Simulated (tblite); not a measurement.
Saddle-point search, with input and output: C4H9B

- system: C4H9B, SMILES BCC(=C)C
- method: GFN2-xTB saddle search (eigenvector following) and harmonic vibrations, gas phase (tblite 0.8.0)

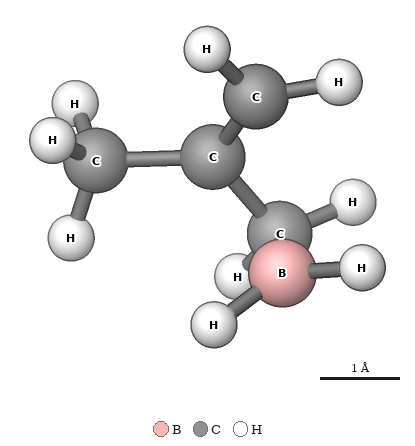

**Figure 1.** The structure as given in the input (ball-and-stick view, seen at a tilt).

**Key numbers**

```csv
quantity,value
outcome,converged
total energy,−390.2129 eV
point group,C1
hardware,"1 CPU thread, shared host"
wall time,1.6 s
peak memory,0.19 GiB
```

**Input file**
```
{"job": {"xc": "GFN2-xTB", "basis": "xTB", "kind": "saddle"}, "charge": 0, "multiplicity": 1}
B      1.424288     0.475307     0.132379
C      0.819568    -0.580872    -0.901513
C     -0.366142    -0.044040    -0.199961
C     -0.656638     1.272277    -0.304349
C     -1.082174    -0.924033     0.778098
H      1.606085     0.180920     1.253691
H      1.927454     1.441511    -0.293730
H      0.897176    -0.313877    -1.949082
H      0.948507    -1.648055    -0.769406
H     -0.283276     1.884134    -1.104161
H     -1.413498     1.725544     0.318382
H     -1.480704    -0.358975     1.618452
H     -1.916103    -1.407477     0.266029
H     -0.424543    -1.702364     1.155172
```

The first line tells a small driver script what to run in tblite; the rest is the geometry in Å.

Command:
```bash
OMP_NUM_THREADS=1 python <driver script> task.json out
```

**What the program printed**
```
step      E/eV     max force
  0    -390.20618   0.0442
  1    -390.21002   0.1410
  2    -390.20860   0.0395
  3    -390.21052   0.0663
  4    -390.21165   0.1019
  5    -390.21247   0.0383
  6    -390.21285   0.0255
  7    -390.21291   0.0064
  8    -390.21292   0.0017
lowest wavenumbers (cm-1): -145.7 127.1 230.6 374.8 413.1 492.7
```

**Trajectory as extended XYZ (Å, eV, eV/Å), 9 frames, from step=0 to step=8**
```
14
Properties=species:S:1:pos:R:3:forces:R:3 step=0 energy=-390.20618
B     1.4243    0.4753    0.1324   -0.0050  -0.0320  -0.0070
C     0.8196   -0.5809   -0.9015   -0.0330   0.0140  -0.0160
C    -0.3661   -0.0440   -0.2000   -0.0190   0.0100  -0.0210
C    -0.6566    1.2723   -0.3043   -0.0070  -0.0170   0.0040
C    -1.0822   -0.9240    0.7781   -0.0030  -0.0110   0.0170
H     1.6061    0.1809    1.2537   -0.0020   0.0060  -0.0220
H     1.9275    1.4415   -0.2937   -0.0360   0.0000   0.0160
H     0.8972   -0.3139   -1.9491    0.0040   0.0160   0.0060
H     0.9485   -1.6481   -0.7694    0.0260   0.0050   0.0050
H    -0.2833    1.8841   -1.1042    0.0440   0.0040   0.0000
H    -1.4135    1.7255    0.3184    0.0180  -0.0080   0.0030
H    -1.4807   -0.3590    1.6185   -0.0110   0.0160  -0.0190
H    -1.9161   -1.4075    0.2660    0.0120   0.0000   0.0090
H    -0.4245   -1.7024    1.1552    0.0110  -0.0040   0.0230
14
Properties=species:S:1:pos:R:3:forces:R:3 step=1 energy=-390.21002
B     1.4288    0.4591    0.1265    0.0000  -0.0050  -0.0050
C     0.8073   -0.5787   -0.9132   -0.0050   0.0050  -0.0010
C    -0.3715   -0.0404   -0.1992   -0.0040  -0.0040  -0.0020
C    -0.6534    1.2773   -0.2971    0.0010  -0.0010   0.0010
C    -1.0825   -0.9210    0.7818   -0.0470  -0.0660   0.0560
H     1.6166    0.1513    1.2425    0.0010   0.0010  -0.0070
H     1.9241    1.4346   -0.2860   -0.0060  -0.0030   0.0030
H     0.8784   -0.3007   -1.9583    0.0000   0.0020   0.0030
H     0.9343   -1.6474   -0.7912    0.0030   0.0030   0.0000
H    -0.2661    1.8904   -1.0900    0.0070  -0.0010   0.0040
H    -1.4031    1.7355    0.3297    0.0050  -0.0010   0.0020
H    -1.5570   -0.3387    1.5744    0.0420  -0.0800  -0.0920
H    -1.8608   -1.4803    0.2516    0.1000   0.0590   0.0800
H    -0.3952   -1.6411    1.2285   -0.0960   0.0900  -0.0410
14
Properties=species:S:1:pos:R:3:forces:R:3 step=2 energy=-390.20860
B     1.4289    0.4642    0.1313   -0.0010  -0.0080  -0.0030
C     0.8154   -0.5783   -0.9078   -0.0110   0.0040  -0.0060
C    -0.3690   -0.0429   -0.2007   -0.0050   0.0030  -0.0070
C    -0.6596    1.2722   -0.3063    0.0000  -0.0030   0.0010
C    -1.0814   -0.9216    0.7816    0.0110   0.0120  -0.0070
H     1.6120    0.1603    1.2492    0.0000   0.0010  -0.0080
H     1.9215    1.4409   -0.2818   -0.0110  -0.0030   0.0050
H     0.8897   -0.3032   -1.9534    0.0000   0.0050   0.0020
H     0.9455   -1.6462   -0.7826    0.0070   0.0010   0.0010
H    -0.2729    1.8844   -1.1000    0.0130   0.0010   0.0020
H    -1.4159    1.7278    0.3146    0.0070  -0.0010   0.0030
H    -1.5041   -0.3479    1.6028   -0.0210   0.0260   0.0130
H    -1.8964   -1.4325    0.2687   -0.0170  -0.0200  -0.0190
H    -0.4138   -1.6773    1.1844    0.0280  -0.0170   0.0220
14
Properties=species:S:1:pos:R:3:forces:R:3 step=3 energy=-390.21052
B     1.4292    0.4578    0.1275   -0.0010  -0.0040  -0.0010
C     0.8082   -0.5780   -0.9137   -0.0020   0.0010   0.0000
C    -0.3716   -0.0411   -0.2000   -0.0010   0.0000   0.0000
C    -0.6549    1.2760   -0.2998   -0.0010  -0.0020   0.0040
C    -1.0821   -0.9204    0.7827   -0.0230  -0.0310   0.0260
H     1.6167    0.1479    1.2428    0.0000   0.0000  -0.0020
H     1.9215    1.4359   -0.2815    0.0010   0.0020  -0.0020
H     0.8795   -0.2982   -1.9582   -0.0010   0.0000   0.0000
H     0.9367   -1.6466   -0.7929   -0.0010   0.0000   0.0000
H    -0.2654    1.8886   -1.0918    0.0040   0.0020   0.0000
H    -1.4060    1.7342    0.3253    0.0030   0.0000   0.0030
H    -1.5500   -0.3385    1.5767    0.0150  -0.0390  -0.0460
H    -1.8640   -1.4750    0.2575    0.0510   0.0240   0.0350
H    -0.3978   -1.6426    1.2254   -0.0440   0.0460  -0.0160
14
Properties=species:S:1:pos:R:3:forces:R:3 step=4 energy=-390.21165
B     1.4309    0.4553    0.1215   -0.0010  -0.0030  -0.0010
C     0.8015   -0.5787   -0.9166   -0.0010   0.0020   0.0010
C    -0.3735   -0.0386   -0.1976   -0.0050   0.0030   0.0000
C    -0.6489    1.2808   -0.2897    0.0000  -0.0040   0.0030
C    -1.0846   -0.9207    0.7817   -0.0420  -0.0420   0.0330
H     1.6234    0.1449    1.2357    0.0010  -0.0010   0.0000
H     1.9261    1.4307   -0.2904    0.0020   0.0020  -0.0020
H     0.8690   -0.2993   -1.9614   -0.0010   0.0010  -0.0010
H     0.9267   -1.6478   -0.7963   -0.0010  -0.0010  -0.0010
H    -0.2595    1.8949   -1.0807    0.0010   0.0010   0.0010
H    -1.3943    1.7409    0.3410    0.0020  -0.0010   0.0000
H    -1.5982   -0.3385    1.5481    0.0380  -0.0590  -0.0650
H    -1.8293   -1.5146    0.2434    0.0700   0.0460   0.0580
H    -0.3892   -1.6092    1.2612   -0.0650   0.0550  -0.0270
14
Properties=species:S:1:pos:R:3:forces:R:3 step=5 energy=-390.21247
B     1.4313    0.4547    0.1180    0.0010  -0.0010   0.0000
C     0.7979   -0.5792   -0.9181    0.0000   0.0010   0.0000
C    -0.3748   -0.0376   -0.1968   -0.0020   0.0020   0.0000
C    -0.6453    1.2833   -0.2839    0.0000  -0.0020   0.0010
C    -1.0864   -0.9212    0.7806   -0.0140  -0.0160   0.0150
H     1.6264    0.1446    1.2319    0.0000  -0.0020   0.0000
H     1.9289    1.4280   -0.2963    0.0010  -0.0010   0.0000
H     0.8640   -0.3005   -1.9632    0.0000   0.0010  -0.0010
H     0.9216   -1.6484   -0.7974   -0.0010   0.0000  -0.0020
H    -0.2561    1.8987   -1.0739    0.0000   0.0000   0.0010
H    -1.3876    1.7437    0.3502    0.0000  -0.0010   0.0000
H    -1.6220   -0.3410    1.5308    0.0130  -0.0210  -0.0240
H    -1.8096   -1.5342    0.2386    0.0270   0.0160   0.0220
H    -0.3882   -1.5907    1.2794   -0.0260   0.0240  -0.0110
14
Properties=species:S:1:pos:R:3:forces:R:3 step=6 energy=-390.21285
B     1.4259    0.4543    0.1150    0.0000   0.0010   0.0000
C     0.7924   -0.5803   -0.9223   -0.0010   0.0010   0.0000
C    -0.3763   -0.0377   -0.1972   -0.0010   0.0010   0.0000
C    -0.6371    1.2863   -0.2760    0.0010  -0.0020   0.0000
C    -1.0875   -0.9214    0.7801   -0.0090  -0.0120   0.0090
H     1.6244    0.1422    1.2279    0.0000   0.0000   0.0000
H     1.9299    1.4235   -0.3011    0.0000  -0.0010   0.0000
H     0.8579   -0.2994   -1.9668    0.0000   0.0000   0.0000
H     0.9155   -1.6498   -0.8035    0.0000   0.0000   0.0000
H    -0.2519    1.9019   -1.0678    0.0000   0.0000   0.0000
H    -1.3731    1.7485    0.3641    0.0010  -0.0010  -0.0010
H    -1.6543   -0.3418    1.5070    0.0100  -0.0150  -0.0150
H    -1.7815   -1.5634    0.2341    0.0160   0.0130   0.0150
H    -0.3842   -1.5631    1.3067   -0.0180   0.0140  -0.0090
14
Properties=species:S:1:pos:R:3:forces:R:3 step=7 energy=-390.21291
B     1.4258    0.4540    0.1142    0.0000   0.0000   0.0000
C     0.7914   -0.5804   -0.9229    0.0000   0.0000   0.0000
C    -0.3766   -0.0375   -0.1971    0.0000   0.0000   0.0000
C    -0.6361    1.2869   -0.2746    0.0000   0.0000   0.0000
C    -1.0879   -0.9214    0.7799   -0.0020  -0.0030   0.0020
H     1.6250    0.1416    1.2269    0.0000   0.0000   0.0000
H     1.9305    1.4227   -0.3022    0.0000   0.0000   0.0000
H     0.8566   -0.2992   -1.9674    0.0000   0.0000   0.0000
H     0.9141   -1.6499   -0.8044    0.0000   0.0000   0.0000
H    -0.2511    1.9028   -1.0663    0.0000   0.0000   0.0000
H    -1.3712    1.7492    0.3664    0.0000   0.0000   0.0000
H    -1.6606   -0.3426    1.5020    0.0020  -0.0040  -0.0040
H    -1.7757   -1.5687    0.2336    0.0040   0.0030   0.0040
H    -0.3842   -1.5574    1.3119   -0.0040   0.0040  -0.0020
14
Properties=species:S:1:pos:R:3:forces:R:3 step=8 energy=-390.21292
B     1.4250    0.4539    0.1136    0.0000   0.0000   0.0000
C     0.7904   -0.5805   -0.9236    0.0000   0.0000   0.0000
C    -0.3769   -0.0374   -0.1971    0.0000   0.0000   0.0000
C    -0.6346    1.2874   -0.2731    0.0000   0.0000   0.0000
C    -1.0882   -0.9215    0.7798   -0.0010  -0.0010   0.0010
H     1.6249    0.1413    1.2261    0.0000   0.0000   0.0000
H     1.9308    1.4219   -0.3032    0.0000   0.0000   0.0000
H     0.8555   -0.2991   -1.9680    0.0000   0.0000   0.0000
H     0.9130   -1.6501   -0.8054    0.0000   0.0000   0.0000
H    -0.2503    1.9034   -1.0651    0.0000   0.0000   0.0000
H    -1.3687    1.7500    0.3689    0.0000   0.0000   0.0000
H    -1.6664   -0.3430    1.4975    0.0010  -0.0010  -0.0010
H    -1.7705   -1.5738    0.2329    0.0010   0.0010   0.0010
H    -0.3839   -1.5524    1.3168   -0.0010   0.0010  -0.0010
```

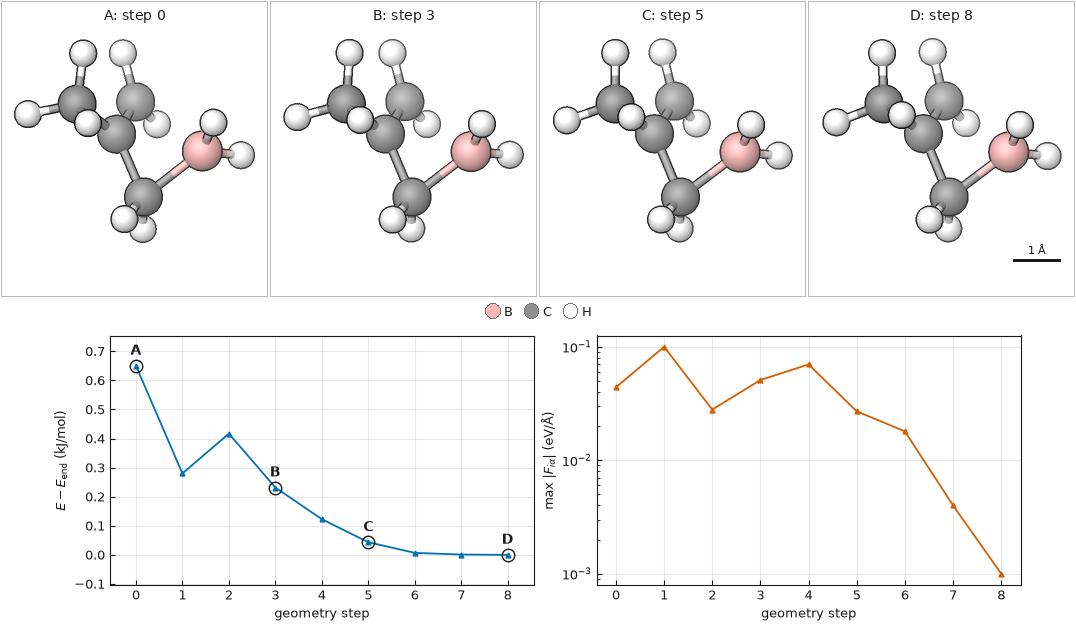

**Figure 2.** Frames of the saddle-point search (ball-and-stick view, seen at a tilt) above the curves, on which the letters mark them (steps are counted from 0).

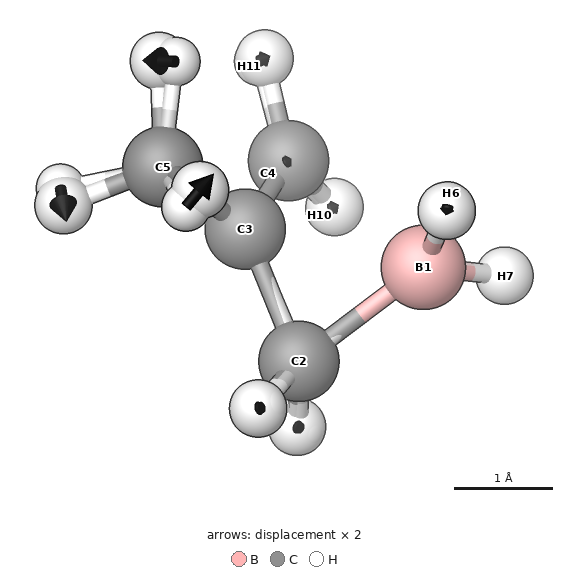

**Figure 3.** Start (faint) and end (solid) with the displacements as black arrows, magnified 2 times (ball-and-stick view, seen at a tilt). The two geometries are laid on each other by the best rigid fit. Over 8 geometry steps the energy falls by 0.65 kJ/mol. The largest force component goes from 0.044 to 0.001 eV/Å. The largest moves after the best rigid fit, 0.22 Å, are those of H12, H13 and H14. By element the largest moves are H 0.22 Å, C 0.04 Å, B 0.03 Å. (Atoms are counted from 1 in the order of the input.)

Hardware used: one thread of Arm Neoverse V1. The machine was shared with other jobs.
